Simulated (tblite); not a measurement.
# Geometry relaxation, with input and output: C6H10OSi (part 1 of 4)

C6H10OSi, computed with GFN2-xTB geometry optimisation, gas phase (tblite 0.8.0).

It belongs to a series of runs on one base structure; here: constitutional isomer.

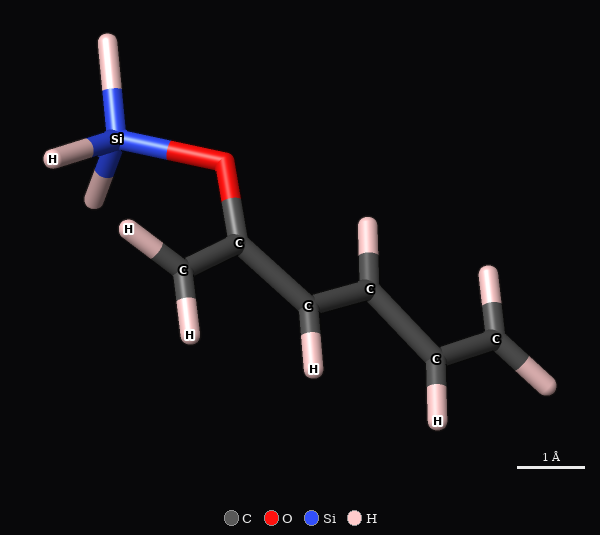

**Figure 1.** The input geometry (stick view, seen at a tilt).

**Input**
```
{"job": {"kind": "relax", "xc": "GFN2-xTB", "basis": "xTB"}, "charge": 0, "multiplicity": 1}
C      3.568700     0.782900     0.574500
C      2.769800     0.237200    -0.354900
C      1.369300     0.074700     0.045300
C      0.537600    -0.459300    -0.848300
C     -0.883200    -0.682400    -0.586500
C     -1.580600    -1.245600    -1.594100
O     -1.544700    -0.353900     0.546000
Si    -3.010000     0.587700     0.365300
H      3.099300     1.059900     1.501500
H      4.606200     0.930100     0.367400
H      3.141500    -0.084800    -1.313200
H      0.990400     0.392800     1.012800
H      0.964800    -0.763600    -1.786600
H     -2.631600    -1.446900    -1.511600
H     -1.099200    -1.515200    -2.525600
H     -3.749800     0.674600     1.656000
H     -3.878300    -0.080300    -0.634600
H     -2.679100     1.898300    -0.189700
```

The first line tells a small driver script what to run in tblite; the rest is the geometry in Å.

Hardware: 1 CPU thread, shared host.

Launch command:
```bash
OMP_NUM_THREADS=1 python <driver script> task.json out
```

**The program's output**
```
step      E/eV     max force
  0    -644.72384    2.121
  1    -644.88610    1.298
  2    -644.98883    0.930
  3    -645.06684    1.078
  4    -645.13522    0.761
  5    -645.18094    0.652
  6    -645.21497    0.596
  7    -645.25089    0.524
  8    -645.27598    0.410
  9    -645.29322    0.339
 10    -645.31033    0.346
 11    -645.33153    0.409
 12    -645.35528    0.374
 13    -645.37467    0.389
 14    -645.38791    0.291
 15    -645.39985    0.429
 16    -645.41312    0.416
 17    -645.42246    0.202
 18    -645.42813    0.179
 19    -645.43315    0.167
 20    -645.43782    0.214
 21    -645.44172    0.149
 22    -645.44434    0.125
 23    -645.44633    0.115
 24    -645.44825    0.131
 25    -645.45011    0.115
 26    -645.45212    0.142
 27    -645.45476    0.142
 28    -645.45817    0.144
 29    -645.46178    0.155
 30    -645.46468    0.121
 31    -645.46666    0.115
 32    -645.46822    0.098
 33    -645.46986    0.120
 34    -645.47173    0.130
 35    -645.47397    0.155
 36    -645.47652    0.140
 37    -645.47885    0.102
 38    -645.48042    0.107
 39    -645.48149    0.098
 40    -645.48274    0.092
 41    -645.48443    0.106
 42    -645.48630    0.127
 43    -645.48777    0.101
 44    -645.48878    0.080
 45    -645.48965    0.069
 46    -645.49063    0.072
 47    -645.49178    0.099
 48    -645.49307    0.119
 49    -645.49449    0.114
 50    -645.49575    0.080
 51    -645.49652    0.055
 52    -645.49691    0.036
 53    -645.49718    0.036
 54    -645.49740    0.041
 55    -645.49761    0.034
 56    -645.49782    0.031
 57    -645.49806    0.039
 58    -645.49841    0.061
 59    -645.49885    0.061
 60    -645.49925    0.046
 61    -645.49954    0.030
 62    -645.49978    0.041
 63    -645.50001    0.054
 64    -645.50021    0.037
 65    -645.50041    0.041
 66    -645.50063    0.043
 67    -645.50097    0.067
 68    -645.50152    0.095
 69    -645.50227    0.093
 70    -645.50312    0.056
 71    -645.50406    0.065
 72    -645.50510    0.096
 73    -645.50602    0.093
 74    -645.50660    0.058
 75    -645.50693    0.038
 76    -645.50712    0.036
 77    -645.50731    0.052
 78    -645.50754    0.045
 79    -645.50788    0.031
 80    -645.50806    0.028
 81    -645.50823    0.020
 82    -645.50832    0.020
 83    -645.50841    0.018
 84    -645.50849    0.019
 85    -645.50855    0.017
 86    -645.50859    0.014
 87    -645.50862    0.016
 88    -645.50867    0.017
 89    -645.50873    0.019
 90    -645.50880    0.024
 91    -645.50890    0.034
 92    -645.50906    0.039
 93    -645.50931    0.041
 94    -645.50964    0.038
 95    -645.51000    0.050
 96    -645.51036    0.046
 97    -645.51069    0.036
 98    -645.51096    0.035
 99    -645.51121    0.039
100    -645.51143    0.046
101    -645.51179    0.051
102    -645.51226    0.045
103    -645.51281    0.031
104    -645.51296    0.029
105    -645.51329    0.040
106    -645.51367    0.049
107    -645.51437    0.072
108    -645.51514    0.065
109    -645.51411    0.188
110    -645.51616    0.055
111    -645.51655    0.052
112    -645.51750    0.098
113    -645.51828    0.074
114    -645.51929    0.073
115    -645.52154    0.099
116    -645.52270    0.098
117    -645.52414    0.103
118    -645.52571    0.114
119    -645.52804    0.173
120    -645.53020    0.161
121    -645.53195    0.129
122    -645.53373    0.081
123    -645.53501    0.069
124    -645.53590    0.069
125    -645.53677    0.069
126    -645.53710    0.101
127    -645.53786    0.039
128    -645.53825    0.037
129    -645.53892    0.056
130    -645.53931    0.064
131    -645.53977    0.057
132    -645.54016    0.045
133    -645.54052    0.039
134    -645.54072    0.031
135    -645.54087    0.022
136    -645.54097    0.020
137    -645.54104    0.018
138    -645.54113    0.022
139    -645.54125    0.028
140    -645.54141    0.031
141    -645.54159    0.032
142    -645.54177    0.034
143    -645.54193    0.024
144    -645.54204    0.018
145    -645.54212    0.019
146    -645.54220    0.021
147    -645.54229    0.023
148    -645.54240    0.018
149    -645.54248    0.015
150    -645.54251    0.016
151    -645.54255    0.013
152    -645.54258    0.011
153    -645.54262    0.011
154    -645.54265    0.016
155    -645.54267    0.013
156    -645.54270    0.010
157    -645.54272    0.008
```

**Trajectory as extended XYZ (Å, eV, eV/Å), 45 of the 158 frames kept, from step=0 to step=157**
```
18
Properties=species:S:1:pos:R:3:forces:R:3 step=0 energy=-644.72384
C     3.5687    0.7829    0.5745   -0.3500  -0.3760  -0.8710
C     2.7698    0.2372   -0.3549   -0.3400   0.5710   1.9440
C     1.3693    0.0747    0.0453    0.7140  -0.0280  -0.8620
C     0.5376   -0.4593   -0.8483   -0.8630   0.0400   1.0290
C    -0.8832   -0.6824   -0.5865   -0.4020  -0.8040  -1.9210
C    -1.5806   -1.2456   -1.5941    0.3870  -0.0970  -0.2110
O    -1.5447   -0.3539    0.5460   -1.3030   1.6420   0.2230
Si   -3.0100    0.5877    0.3653    0.7590  -0.9470   0.3700
H     3.0993    1.0599    1.5015    0.5160   0.1670   0.1470
H     4.6062    0.9301    0.3674    0.2930   0.1970   0.3320
H     3.1415   -0.0848   -1.3132   -0.2830  -0.0280  -0.0050
H     0.9904    0.3928    1.0128    0.4260  -0.0160  -0.2080
H     0.9648   -0.7636   -1.7866   -0.4480  -0.1600  -0.2130
H    -2.6316   -1.4469   -1.5116    0.1040  -0.1440  -0.0820
H    -1.0992   -1.5152   -2.5256   -0.1130  -0.0030   0.2700
H    -3.7498    0.6746    1.6560    0.6800  -0.2150  -0.4200
H    -3.8783   -0.0803   -0.6346    0.0500   0.2190   0.3780
H    -2.6791    1.8983   -0.1897    0.1710  -0.0170   0.0980
18
Properties=species:S:1:pos:R:3:forces:R:3 step=4 energy=-645.13522
C     3.5846    0.7908    0.5763   -0.1610  -0.1150  -0.1480
C     2.7557    0.2423   -0.3086    0.0380   0.2240   0.4390
C     1.3663    0.0764    0.0230    0.0520  -0.0450   0.0120
C     0.4950   -0.4726   -0.8211   -0.1950   0.0270  -0.0280
C    -0.9283   -0.6911   -0.6328    0.2110   0.0450  -0.3420
C    -1.5934   -1.2758   -1.6284    0.0610  -0.0420  -0.0020
O    -1.5832   -0.2599    0.4920    0.5190  -0.1970  -0.0300
Si   -2.9781    0.5580    0.3735   -0.3750   0.5550  -0.3620
H     3.1614    1.0798    1.5174    0.2620   0.1910   0.3090
H     4.6283    0.9464    0.3961    0.1340   0.0420   0.0270
H     3.0970   -0.0759   -1.2758   -0.0080  -0.0960  -0.2120
H     1.0374    0.3935    0.9921   -0.0250   0.1590   0.3370
H     0.8987   -0.7734   -1.7774   -0.2860  -0.1660  -0.1270
H    -2.6344   -1.4662   -1.5269   -0.3080  -0.2070  -0.2330
H    -1.0937   -1.5336   -2.5369   -0.0020  -0.2410  -0.1030
H    -3.6785    0.6475    1.6284    0.2460  -0.1880   0.3910
H    -3.8768   -0.0604   -0.5958   -0.2120  -0.0250   0.0230
H    -2.6668    1.8804   -0.1716    0.0480   0.0780   0.0480
18
Properties=species:S:1:pos:R:3:forces:R:3 step=7 energy=-645.25089
C     3.5967    0.7991    0.5913    0.0630   0.0770   0.2030
C     2.7493    0.2524   -0.2757   -0.0450  -0.0650  -0.1800
C     1.3516    0.0746    0.0293    0.0290   0.0490   0.1840
C     0.4735   -0.4743   -0.8206    0.2720   0.1430  -0.1030
C    -0.9436   -0.6843   -0.6778   -0.0640  -0.0300   0.0500
C    -1.6094   -1.3050   -1.6564   -0.0410   0.0100  -0.0490
O    -1.5603   -0.2199    0.4443   -0.4140   0.0420  -0.0020
Si   -2.9883    0.5911    0.3472    0.1780  -0.2240   0.2450
H     3.2358    1.1143    1.5600    0.0760   0.0080  -0.0240
H     4.6496    0.9587    0.4143   -0.1560  -0.0860  -0.1420
H     3.0641   -0.0760   -1.2608    0.0850   0.0460   0.1110
H     1.0617    0.4107    1.0134   -0.2560  -0.0090   0.0340
H     0.8244   -0.7995   -1.7852    0.2330  -0.0740  -0.1660
H    -2.6637   -1.5032   -1.5686    0.1680  -0.0620  -0.1960
H    -1.0919   -1.5794   -2.5590   -0.1590  -0.2000   0.0940
H    -3.5988    0.6056    1.6606    0.2390  -0.1020   0.1870
H    -3.9084   -0.0532   -0.5731   -0.2420  -0.0250  -0.0950
H    -2.6511    1.8946   -0.1599    0.0340   0.5010  -0.1510
18
Properties=species:S:1:pos:R:3:forces:R:3 step=11 energy=-645.33153
C     3.6000    0.8050    0.6123   -0.0350  -0.0300  -0.0800
C     2.7441    0.2605   -0.2521   -0.1130   0.0230   0.1910
C     1.3426    0.0786    0.0473   -0.0900   0.0010  -0.1640
C     0.4842   -0.4574   -0.8388   -0.1720  -0.1120   0.0520
C    -0.9482   -0.6807   -0.6989    0.0060  -0.0660  -0.2330
C    -1.6123   -1.3167   -1.6741    0.1680  -0.0090   0.0430
O    -1.5940   -0.2125    0.4061    0.1840  -0.1000  -0.0490
Si   -2.9938    0.6149    0.3501   -0.2270   0.2940  -0.1720
H     3.2878    1.1372    1.5876   -0.0860  -0.0140   0.0320
H     4.6411    0.9490    0.3918    0.0810  -0.0290  -0.1070
H     3.0662   -0.0672   -1.2326    0.0600   0.0250   0.0560
H     1.0200    0.4162    1.0269   -0.1310  -0.0720  -0.1710
H     0.8350   -0.8180   -1.8037    0.1800   0.1670   0.2190
H    -2.6595   -1.5365   -1.6277   -0.0760   0.0620   0.1090
H    -1.1137   -1.6525   -2.5598    0.1670  -0.1030  -0.0510
H    -3.4961    0.5602    1.7162    0.1970   0.0030  -0.0320
H    -3.9619   -0.0375   -0.5606    0.0870   0.2480   0.2040
H    -2.6503    1.9639   -0.1665   -0.2010  -0.2870   0.1540
18
Properties=species:S:1:pos:R:3:forces:R:3 step=14 energy=-645.38791
C     3.6029    0.8109    0.6281   -0.0620  -0.0150  -0.0060
C     2.7248    0.2666   -0.2129    0.0010   0.0350  -0.0620
C     1.3176    0.0850    0.0432   -0.0940  -0.0290   0.0240
C     0.4731   -0.4596   -0.8492    0.1290  -0.0060   0.0850
C    -0.9581   -0.6820   -0.7341    0.0430  -0.0200  -0.1460
C    -1.6033   -1.3406   -1.7009   -0.0970  -0.2180  -0.1670
O    -1.6236   -0.2035    0.3494    0.2070   0.0410  -0.0230
Si   -3.0093    0.6555    0.3476    0.1900  -0.1650   0.1040
H     3.3257    1.1535    1.6102   -0.0550   0.0030   0.0300
H     4.6384    0.9338    0.3550   -0.0450  -0.0210   0.0320
H     3.0726   -0.0513   -1.1852   -0.0200  -0.0750  -0.1130
H     0.9596    0.4077    1.0058   -0.1370   0.0910   0.1460
H     0.8778   -0.8087   -1.7885    0.0320   0.0030  -0.0830
H    -2.6539   -1.5543   -1.6647   -0.0940   0.1100   0.1600
H    -1.1089   -1.7362   -2.5643    0.2580   0.0010  -0.0330
H    -3.3621    0.5196    1.7506    0.0150   0.1080   0.0210
H    -4.0005    0.0189   -0.5161   -0.1520   0.1100  -0.0130
H    -2.6814    1.9909   -0.1505   -0.1200   0.0480   0.0450
18
Properties=species:S:1:pos:R:3:forces:R:3 step=18 energy=-645.42813
C     3.5923    0.8119    0.6360   -0.0540  -0.0080  -0.0130
C     2.7065    0.2737   -0.2009   -0.0550  -0.0120   0.0170
C     1.2935    0.0905    0.0547   -0.0080  -0.0140  -0.0300
C     0.4810   -0.4697   -0.8578    0.0660   0.0150  -0.0780
C    -0.9530   -0.6939   -0.7821    0.1260  -0.0430   0.0700
C    -1.5996   -1.3810   -1.7308    0.0880   0.0630   0.0580
O    -1.6026   -0.1960    0.3030    0.0240   0.0230  -0.1090
Si   -2.9890    0.6523    0.3593   -0.0050   0.0060  -0.0110
H     3.3327    1.1604    1.6228   -0.0440  -0.0140  -0.0470
H     4.6243    0.9197    0.3403   -0.0500   0.0080   0.1050
H     3.0681   -0.0539   -1.1714   -0.1750  -0.0170   0.0350
H     0.8981    0.4163    1.0090    0.0600   0.0230  -0.0550
H     0.9175   -0.7995   -1.7903    0.0160  -0.0500  -0.0680
H    -2.6619   -1.5454   -1.6609    0.1340  -0.0330  -0.0980
H    -1.0645   -1.7877   -2.5706   -0.1180  -0.0120   0.0470
H    -3.2786    0.5184    1.7764    0.0030   0.0600   0.0170
H    -4.0464    0.0792   -0.4844    0.0180   0.0360   0.0890
H    -2.7272    2.0110   -0.1287   -0.0240  -0.0320   0.0700
18
Properties=species:S:1:pos:R:3:forces:R:3 step=21 energy=-645.44172
C     3.5807    0.8119    0.6398   -0.0140   0.0000   0.0140
C     2.6918    0.2757   -0.1925    0.0190   0.0080   0.0340
C     1.2832    0.0918    0.0563    0.0080   0.0040  -0.0910
C     0.4940   -0.4720   -0.8731   -0.0180  -0.0420   0.0190
C    -0.9355   -0.7034   -0.7953   -0.0290   0.0530  -0.0630
C    -1.5863   -1.3910   -1.7374    0.0540  -0.0150  -0.0200
O    -1.5930   -0.1850    0.2690    0.0440   0.0420   0.1270
Si   -2.9796    0.6510    0.3654   -0.0720   0.1300   0.0080
H     3.3314    1.1635    1.6244   -0.1180   0.0180   0.0590
H     4.6115    0.9149    0.3497    0.0480   0.0050   0.0270
H     3.0395   -0.0581   -1.1612   -0.0450  -0.0360  -0.0760
H     0.8801    0.4241    1.0038    0.0050  -0.0070  -0.0510
H     0.9350   -0.8055   -1.8035    0.0290  -0.0180   0.0100
H    -2.6466   -1.5489   -1.6769   -0.0030  -0.0220  -0.0230
H    -1.0628   -1.8159   -2.5691    0.0230  -0.0650  -0.0850
H    -3.2377    0.5243    1.7916    0.0210   0.0220  -0.0280
H    -4.0668    0.1082   -0.4577    0.0290  -0.0370   0.0750
H    -2.7477    2.0207   -0.1098    0.0180  -0.0410   0.0640
18
Properties=species:S:1:pos:R:3:forces:R:3 step=25 energy=-645.45011
C     3.5722    0.8131    0.6476   -0.0160  -0.0080  -0.0010
C     2.6880    0.2760   -0.1900    0.0070  -0.0140  -0.0550
C     1.2788    0.0948    0.0468    0.0060   0.0040   0.0160
C     0.4992   -0.4800   -0.8828   -0.0140   0.0350  -0.0200
C    -0.9320   -0.6984   -0.8095   -0.0040  -0.0130   0.0000
C    -1.5738   -1.4016   -1.7477   -0.0490   0.0080  -0.0150
O    -1.5820   -0.1691    0.2600   -0.0270  -0.0060  -0.1120
Si   -2.9759    0.6614    0.3734    0.0680  -0.0380   0.0130
H     3.3070    1.1669    1.6312   -0.0540  -0.0220  -0.0560
H     4.6077    0.9129    0.3649   -0.0320   0.0090   0.0660
H     3.0157   -0.0658   -1.1653    0.0940   0.0220   0.0250
H     0.8682    0.4284    0.9897   -0.0190   0.0090  -0.0310
H     0.9504   -0.8143   -1.8091   -0.0220  -0.0300   0.0350
H    -2.6357   -1.5551   -1.6913   -0.0120  -0.0210  -0.0160
H    -1.0563   -1.8428   -2.5798    0.0180   0.0330   0.0600
H    -3.2092    0.5336    1.7996    0.0010   0.0080   0.0640
H    -4.0758    0.1172   -0.4264    0.0150  -0.0620   0.0300
H    -2.7553    2.0290   -0.0878    0.0410   0.0870  -0.0050
18
Properties=species:S:1:pos:R:3:forces:R:3 step=29 energy=-645.46178
C     3.5506    0.8102    0.6558   -0.0510  -0.0070  -0.0270
C     2.6883    0.2726   -0.2035   -0.0500   0.0020   0.0520
C     1.2768    0.0993    0.0278   -0.0470  -0.0140  -0.0580
C     0.5014   -0.4811   -0.9006    0.0040  -0.0270  -0.0360
C    -0.9309   -0.6933   -0.8345    0.0260  -0.0580  -0.0250
C    -1.5691   -1.4105   -1.7649    0.0040   0.0110   0.0230
O    -1.5720   -0.1495    0.2284   -0.0090   0.0070   0.0100
Si   -2.9576    0.6773    0.3917   -0.0970   0.1040   0.0190
H     3.2370    1.1633    1.6242    0.0090  -0.0020   0.0050
H     4.5947    0.9147    0.4141   -0.0150   0.0110   0.0390
H     3.0231   -0.0725   -1.1740    0.1180   0.0120   0.0290
H     0.8474    0.4396    0.9585    0.0450   0.0630   0.0220
H     0.9660   -0.8411   -1.8073   -0.0290  -0.0350  -0.0790
H    -2.6290   -1.5720   -1.7161   -0.0490   0.0030   0.0010
H    -1.0385   -1.8668   -2.5795    0.0110   0.0300   0.0160
H    -3.1767    0.5540    1.8279    0.0680   0.0020  -0.0560
H    -4.0741    0.0981   -0.3688    0.0820   0.0470   0.0400
H    -2.7462    2.0641   -0.0555   -0.0200  -0.1510   0.0260
```

The GFN2-xTB geometry optimisation behind this (18 atoms in its input) took 0.98 s of wall time on one thread of Arm Neoverse V2, with a peak memory of 0.18 GiB. The machine was shared with other jobs.
